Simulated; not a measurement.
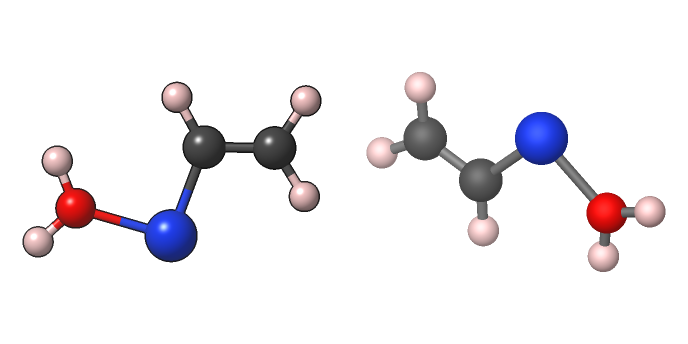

Two views of one molecule. Colours: carbon dark grey, silicon blue, oxygen red, hydrogen pink.

Charge +1, singlet. Computed geometry: PBE0-D4/def2-TZVP optimisation. No frequency run is at hand to confirm it as a minimum.

Describe the molecule.

The species is C₂H₅OSi⁺. The point group is Cs. All atoms lie on one plane. Coordination: 2 C trigonal planar; 1 Si bent; 1 O trigonal planar.

Run time: the PBE0-D4/def2-TZVP run behind this (9 atoms in its input) took 33 s (wall time) on 2 threads of Arm Neoverse V1. The host was shared, so the time is rough. The program was a development build.
